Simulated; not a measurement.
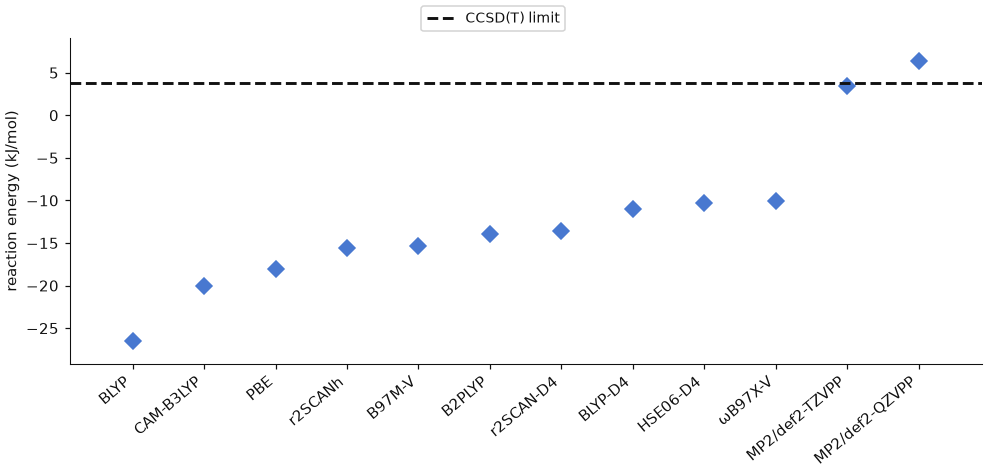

Electronic reaction energy of C₄H₆F₄ (CC(F)(F)C(F)CF) + HF (F) → C₂H₃F₃ (CC(F)(F)F) + C₂H₄F₂ (FCCF) (SMILES in brackets) at several levels (functionals in def2-TZVPP unless a basis is named), isolated molecules at PBE0-D4 triple-zeta geometries, minima by their frequencies, no zero-point or thermal terms. The line is frozen-core CCSD(T) at the basis limit (MP2 extrapolated from triple and quadruple zeta, plus CCSD(T) less MP2 in a smaller set). B2PLYP holds a correlation term that converges slowly with the basis, so part of the distance to the limit is basis error. No dispersion term is added to BLYP, CAM-B3LYP, PBE, r2SCANh and B2PLYP. The distance of MP2/def2-TZVPP and MP2/def2-QZVPP to the limit includes basis error. The limit lies 5.5 kJ/mol from CCSD(T)/def2-TZVPP, so the line itself is uncertain by a part of that.

Question: Which level comes closest to the line (CCSD(T) limit), and which misses most?

Answer: Closest MP2/def2-TZVPP (3.4 kJ/mol), against 3.7 kJ/mol; farthest BLYP (−26.5 kJ/mol).

Question: Give the values.

Answer:
```tsv
level	kJ/mol	less CCSD(T) limit
BLYP	−26.5	−30.3
CAM-B3LYP	−20.0	−23.8
PBE	−18.0	−21.8
r2SCANh	−15.5	−19.3
B97M-V	−15.3	−19.1
B2PLYP	−13.9	−17.7
r2SCAN-D4	−13.5	−17.3
BLYP-D4	−11.0	−14.7
HSE06-D4	−10.3	−14.0
ωB97X-V	−10.1	−13.8
MP2/def2-TZVPP	3.4	−0.3
MP2/def2-QZVPP	6.4	2.7
CCSD(T) limit	3.7	0.0
```

Note: one conformer of each flexible molecule.
